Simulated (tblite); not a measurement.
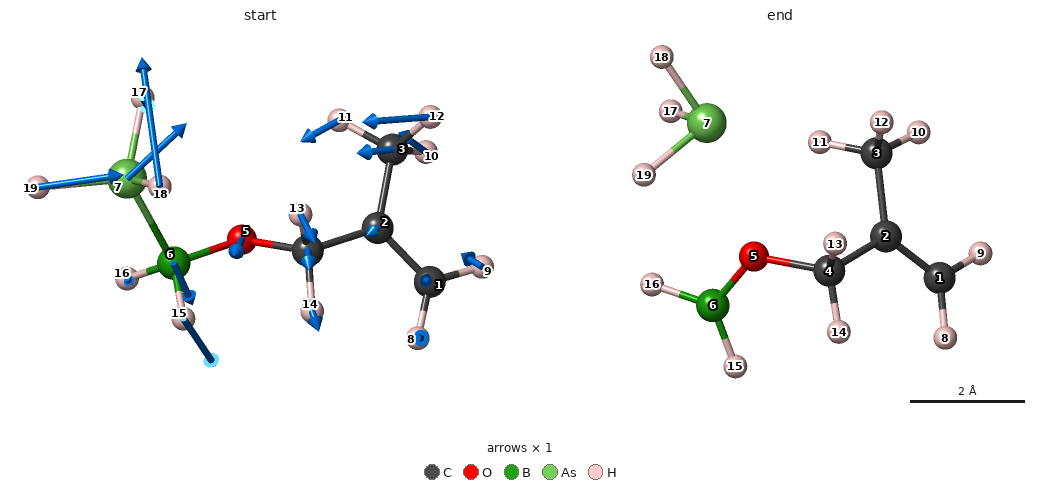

The structure of C4H12AsBO before (left) and after (right) a relaxation, at one scale. The blue arrows give the displacements, at their true length.

Style: ball-and-stick. Shown at a tilt.

Level of theory: GFN2-xTB geometry optimisation, gas phase (tblite 0.8.0). 

> Describe what moved and what it gained.

The largest move after the best rigid fit is that of H18, 2.42 Å. By element the largest moves are H 2.42 Å, As 1.45 Å, B 1.06 Å, O 0.82 Å, C 0.77 Å. Near-neighbour distances that change, for instance: B6–As7 2.044 → 3.776 Å, O5–As7 2.948 → 2.807 Å, O5–B6 1.461 → 1.322 Å, As7–H19 1.583 → 1.487 Å. Bonds break: B6–As7 (2.04 → 3.78 Å). Among the angles between lasting bonds that change: H17–As7–H18 110.6° → 89.2°, H18–As7–H19 107.4° → 89.3°, H17–As7–H19 106.5° → 90.2°. Among other motions, groups turn about C4–O5 by about 80°, C2–C3 by about 35°. After 203 geometry steps the energy has fallen by 202.5 kJ/mol. Cost: 2.9 s on 1 thread of Intel(R) Xeon(R) Processor @ 2.70GHz (shared host).
